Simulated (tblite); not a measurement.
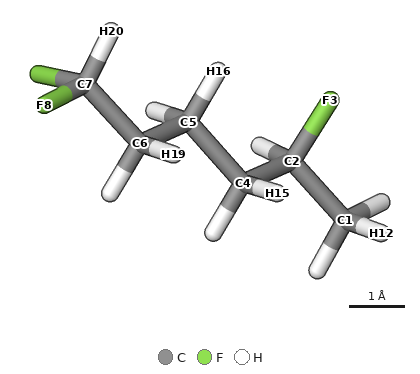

The input geometry (stick view, seen at a tilt; atoms are numbered from 1 in the order of the input). Bond lengths as drawn: C–C 1.50 to 1.54 Å, C–F 1.36 to 1.38 Å and C–H 1.09 to 1.11 Å.

**C$_{6}$H$_{11}$F$_{3}$: geometry relaxation**

System: C$_{6}$H$_{11}$F$_{3}$.
Method: GFN2-xTB geometry optimisation, gas phase (tblite 0.8.0).

## Input
```
{"job": {"kind": "relax", "xc": "GFN2-xTB", "basis": "xTB"}, "charge": 0, "multiplicity": 1}
C     -3.173500     0.281300     0.283200
C     -1.875300    -0.356400     0.681700
F     -1.753100    -0.277700     2.050600
C     -0.669600     0.350000     0.057400
C      0.642700    -0.336900     0.474600
C      1.843400     0.379100    -0.145100
C      3.153300    -0.286000     0.241900
F      4.192200     0.393800    -0.309500
F      3.197800    -1.548700    -0.262600
H     -4.023100    -0.222900     0.780700
H     -3.334500     0.233200    -0.800300
H     -3.217500     1.329800     0.598900
H     -1.884300    -1.422300     0.437700
H     -0.761000     0.343100    -1.028900
H     -0.648400     1.395900     0.401000
H      0.735100    -0.340000     1.572100
H      0.631500    -1.378300     0.142100
H      1.759700     0.376000    -1.235400
H      1.870800     1.431900     0.180500
H      3.308900    -0.334200     1.333800
```

The first line tells a small driver script what to run in tblite; the rest is the geometry in Å.

Command:
```bash
OMP_NUM_THREADS=1 python <driver script> task.json out
```

## Output
```
step      E/eV     max force
  0    -889.07358    1.274
  1    -889.10308    0.203
  2    -889.10836    0.110
  3    -889.11058    0.092
  4    -889.11168    0.067
  5    -889.11227    0.049
  6    -889.11270    0.052
  7    -889.11306    0.046
  8    -889.11332    0.041
  9    -889.11353    0.037
 10    -889.11373    0.031
 11    -889.11390    0.029
 12    -889.11402    0.027
 13    -889.11411    0.025
 14    -889.11420    0.018
 15    -889.11426    0.019
 16    -889.11430    0.013
 17    -889.11434    0.012
 18    -889.11438    0.018
 19    -889.11443    0.017
 20    -889.11447    0.015
 21    -889.11450    0.016
 22    -889.11454    0.018
 23    -889.11459    0.020
 24    -889.11465    0.019
 25    -889.11469    0.017
 26    -889.11473    0.014
 27    -889.11478    0.017
 28    -889.11483    0.022
 29    -889.11491    0.024
 30    -889.11498    0.018
 31    -889.11504    0.013
 32    -889.11508    0.013
 33    -889.11512    0.015
 34    -889.11517    0.015
 35    -889.11522    0.016
 36    -889.11526    0.016
 37    -889.11529    0.015
 38    -889.11532    0.016
 39    -889.11537    0.019
 40    -889.11542    0.018
 41    -889.11546    0.014
 42    -889.11548    0.011
 43    -889.11550    0.011
 44    -889.11553    0.015
 45    -889.11557    0.015
 46    -889.11559    0.012
 47    -889.11561    0.011
 48    -889.11563    0.011
 49    -889.11565    0.012
 50    -889.11567    0.012
 51    -889.11569    0.008
```

## Trajectory as extended XYZ (Å, eV, eV/Å), 5 of the 52 frames kept, from step=0 to step=51
```
20
Properties=species:S:1:pos:R:3:forces:R:3 step=0 energy=-889.07358
C    -3.1735    0.2813    0.2832   -1.2390   0.2900  -0.0670
C    -1.8753   -0.3564    0.6817    0.3320   0.2000  -0.2590
F    -1.7531   -0.2777    2.0506    0.0240  -0.0650   0.3200
C    -0.6696    0.3500    0.0574    0.3460  -0.0550   0.3220
C     0.6427   -0.3369    0.4746   -0.0470   0.1160   0.0430
C     1.8434    0.3791   -0.1451   -0.1870   0.3190   0.1100
C     3.1533   -0.2860    0.2419   -0.2160   0.1210  -0.1460
F     4.1922    0.3938   -0.3095    0.0350  -0.1680   0.0950
F     3.1978   -1.5487   -0.2626    0.1530   0.1580   0.1410
H    -4.0231   -0.2229    0.7807    0.4210   0.1270  -0.2550
H    -3.3345    0.2332   -0.8003    0.1350  -0.0270   0.3300
H    -3.2175    1.3298    0.5989    0.1660  -0.1970  -0.1130
H    -1.8843   -1.4223    0.4377    0.1130  -0.1380  -0.0090
H    -0.7610    0.3431   -1.0289   -0.0510  -0.0270   0.0410
H    -0.6484    1.3959    0.4010   -0.0770  -0.2860  -0.0930
H     0.7351   -0.3400    1.5721   -0.0870   0.0660  -0.3120
H     0.6315   -1.3783    0.1421   -0.0050   0.0520  -0.0030
H     1.7597    0.3760   -1.2354    0.0510  -0.0650   0.0420
H     1.8708    1.4319    0.1805    0.0650  -0.3310  -0.0320
H     3.3089   -0.3342    1.3338    0.0710  -0.0900  -0.1550
20
Properties=species:S:1:pos:R:3:forces:R:3 step=13 energy=-889.11411
C    -3.1968    0.2903    0.2847   -0.0120   0.0040  -0.0010
C    -1.8770   -0.3503    0.6853   -0.0120  -0.0010   0.0020
F    -1.7648   -0.2926    2.0662    0.0070   0.0020   0.0060
C    -0.6675    0.3464    0.0681   -0.0140  -0.0010   0.0010
C     0.6428   -0.3297    0.4669   -0.0110  -0.0010   0.0030
C     1.8413    0.3852   -0.1499   -0.0050   0.0150  -0.0060
C     3.1484   -0.2824    0.2365    0.0030  -0.0020   0.0000
F     4.2031    0.3836   -0.2978    0.0060   0.0070   0.0030
F     3.2164   -1.5439   -0.2570   -0.0020  -0.0060  -0.0050
H    -4.0220   -0.2211    0.7740    0.0040  -0.0010  -0.0010
H    -3.3292    0.2288   -0.7913    0.0040  -0.0120   0.0020
H    -3.2107    1.3349    0.5865    0.0120   0.0010  -0.0030
H    -1.8699   -1.4201    0.4383   -0.0070  -0.0060   0.0020
H    -0.7818    0.3314   -1.0164    0.0030   0.0090  -0.0040
H    -0.6567    1.3866    0.4002   -0.0040  -0.0010  -0.0050
H     0.7273   -0.3237    1.5552    0.0140  -0.0040   0.0060
H     0.6346   -1.3698    0.1350   -0.0050  -0.0090   0.0000
H     1.7648    0.3774   -1.2390    0.0080  -0.0050  -0.0170
H     1.8840    1.4222    0.1853    0.0130   0.0210   0.0050
H     3.3087   -0.3424    1.3239   -0.0040  -0.0130   0.0100
20
Properties=species:S:1:pos:R:3:forces:R:3 step=26 energy=-889.11473
C    -3.1969    0.2883    0.2848    0.0040  -0.0040   0.0050
C    -1.8784   -0.3529    0.6887    0.0080   0.0010   0.0030
F    -1.7627   -0.2911    2.0693   -0.0090   0.0040   0.0010
C    -0.6708    0.3465    0.0697    0.0040   0.0020  -0.0060
C     0.6435   -0.3247    0.4639    0.0050   0.0000  -0.0020
C     1.8432    0.3896   -0.1540    0.0040   0.0000   0.0020
C     3.1463   -0.2850    0.2374   -0.0010   0.0040  -0.0010
F     4.2077    0.3847   -0.2790   -0.0010   0.0000   0.0030
F     3.2150   -1.5410   -0.2706    0.0030   0.0060   0.0010
H    -4.0233   -0.2139    0.7808   -0.0040  -0.0070   0.0050
H    -3.3298    0.2137   -0.7902   -0.0040  -0.0040   0.0010
H    -3.2048    1.3362    0.5746    0.0030   0.0060  -0.0050
H    -1.8735   -1.4238    0.4459    0.0070   0.0040  -0.0040
H    -0.7845    0.3332   -1.0148   -0.0090   0.0070  -0.0080
H    -0.6659    1.3861    0.4036    0.0110   0.0030  -0.0050
H     0.7338   -0.3187    1.5520   -0.0020  -0.0090  -0.0010
H     0.6359   -1.3646    0.1303   -0.0020  -0.0030   0.0120
H     1.7724    0.3795   -1.2440   -0.0080   0.0010   0.0050
H     1.8908    1.4272    0.1801   -0.0010  -0.0010   0.0010
H     3.2968   -0.3586    1.3259   -0.0090  -0.0080  -0.0060
20
Properties=species:S:1:pos:R:3:forces:R:3 step=38 energy=-889.11532
C    -3.1962    0.2834    0.2847    0.0020  -0.0020   0.0040
C    -1.8745   -0.3491    0.6915   -0.0020   0.0030  -0.0050
F    -1.7606   -0.2804    2.0720    0.0010   0.0030  -0.0090
C    -0.6695    0.3512    0.0685   -0.0060  -0.0020  -0.0020
C     0.6438   -0.3223    0.4609   -0.0080   0.0040   0.0000
C     1.8432    0.3914   -0.1567    0.0000   0.0010   0.0040
C     3.1415   -0.2892    0.2372    0.0090   0.0000  -0.0020
F     4.2110    0.3911   -0.2463    0.0060   0.0060  -0.0090
F     3.2176   -1.5336   -0.2974    0.0090  -0.0040   0.0000
H    -4.0174   -0.2088    0.7997    0.0030   0.0070   0.0000
H    -3.3401    0.1845   -0.7873    0.0030   0.0020   0.0120
H    -3.1993    1.3376    0.5518   -0.0130  -0.0060  -0.0080
H    -1.8636   -1.4209    0.4524    0.0010   0.0040   0.0060
H    -0.7886    0.3391   -1.0157    0.0030  -0.0010   0.0010
H    -0.6596    1.3912    0.4020   -0.0050  -0.0070  -0.0020
H     0.7338   -0.3163    1.5491    0.0000  -0.0060  -0.0020
H     0.6356   -1.3630    0.1292   -0.0050   0.0060   0.0010
H     1.7707    0.3837   -1.2465    0.0040  -0.0020   0.0030
H     1.8934    1.4283    0.1793   -0.0020   0.0020   0.0060
H     3.2737   -0.3871    1.3260    0.0000  -0.0080   0.0010
20
Properties=species:S:1:pos:R:3:forces:R:3 step=51 energy=-889.11569
C    -3.1994    0.2799    0.2849   -0.0050   0.0020  -0.0020
C    -1.8738   -0.3428    0.6933   -0.0060   0.0000  -0.0020
F    -1.7572   -0.2635    2.0730   -0.0020   0.0030   0.0010
C    -0.6702    0.3548    0.0650    0.0010  -0.0010   0.0010
C     0.6418   -0.3216    0.4588    0.0020  -0.0040  -0.0020
C     1.8456    0.3901   -0.1530    0.0020   0.0020   0.0050
C     3.1444   -0.2935    0.2367    0.0010   0.0000   0.0000
F     4.2135    0.4008   -0.2283   -0.0020   0.0010  -0.0060
F     3.2302   -1.5275   -0.3202   -0.0020   0.0000  -0.0010
H    -4.0152   -0.2050    0.8151    0.0010   0.0000   0.0000
H    -3.3511    0.1602   -0.7836    0.0030   0.0010   0.0000
H    -3.2067    1.3390    0.5312    0.0020   0.0000  -0.0010
H    -1.8607   -1.4163    0.4626    0.0010  -0.0050   0.0050
H    -0.7902    0.3412   -1.0190    0.0010  -0.0050   0.0020
H    -0.6600    1.3951    0.3968    0.0050   0.0010   0.0000
H     0.7282   -0.3204    1.5474    0.0020   0.0030  -0.0040
H     0.6309   -1.3610    0.1240    0.0000  -0.0050  -0.0050
H     1.7749    0.3881   -1.2430    0.0010   0.0040   0.0070
H     1.8977    1.4249    0.1892    0.0010   0.0030   0.0010
H     3.2720   -0.4118    1.3240   -0.0060  -0.0010   0.0020
```

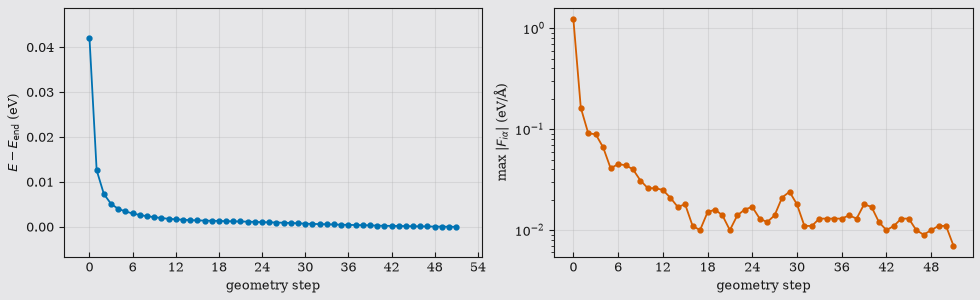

Progress of the relaxation, step by step (steps are counted from 0).

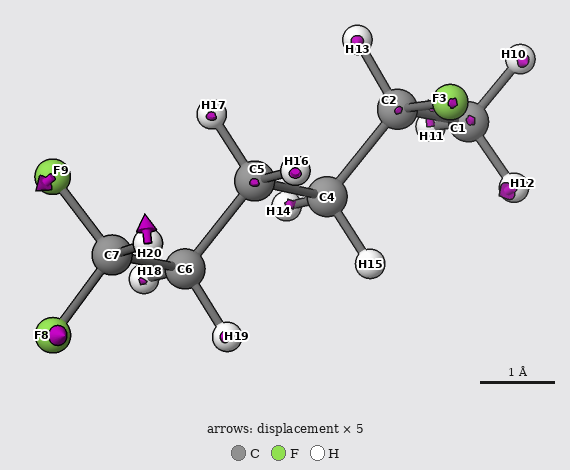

The starting structure with the displacements as pink arrows, magnified 5 times (ball-and-stick view, seen at a tilt). The two geometries are laid on each other by the best rigid fit. After 51 geometry steps the energy has fallen by 0.042 eV. The largest force component goes from 1.2 to 0.007 eV/Å. The largest move after the best rigid fit is that of H20, 0.086 Å. By element the largest moves are H 0.086 Å, F 0.084 Å, C 0.026 Å. Among the contacts that change: C1–C2 1.500 → 1.520 Å, C1–H10 1.106 → 1.087 Å, C4–C5 1.539 → 1.528 Å, C1–H11 1.096 → 1.086 Å. Among the angles that change: H10–C1–H12 106.0° → 108.6°. (Atoms are counted from 1 in the order of the input.)

## Key numbers

| quantity | value |
| --- | --- |
| outcome | converged |
| total energy | −889.1157 eV |
| hardware | 1 CPU thread, shared host |
| wall time | 0.51 s |
| peak memory | 0.18 GiB |

Hardware: one thread of Arm Neoverse N1. The machine was shared with other jobs.
